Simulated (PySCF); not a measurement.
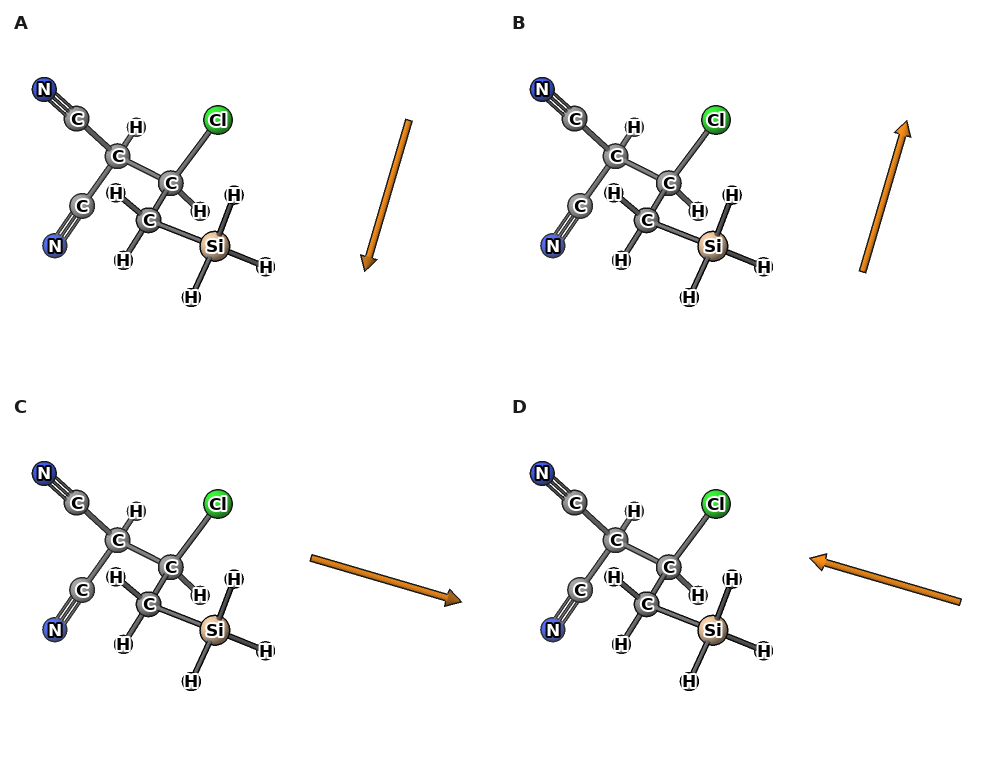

The same molecule four times, each with an arrow. The computed structure is the end point of a GFN2-xTB optimisation. No frequency run is at hand to confirm it as a minimum. Properties computed with PBE0/pcSseg-1, gas phase (PySCF 2.14.0).

> Which arrow points along the dipole moment, from the negative to the positive end?

C. The dipole moment is 3.14 D.

The geometry is semi-empirical. Around Si such bond lengths and angles can be off by a tenth of an ångström or more and by several degrees, and values that hang on the shape move with them.

The PBE0/pcSseg-1 NMR shielding run behind this (16 atoms in its input) took 97 s of wall time on one thread of Intel Xeon at 2.5 GHz, with a peak memory of 0.91 GiB. The host was shared with other jobs, which can slow a run.
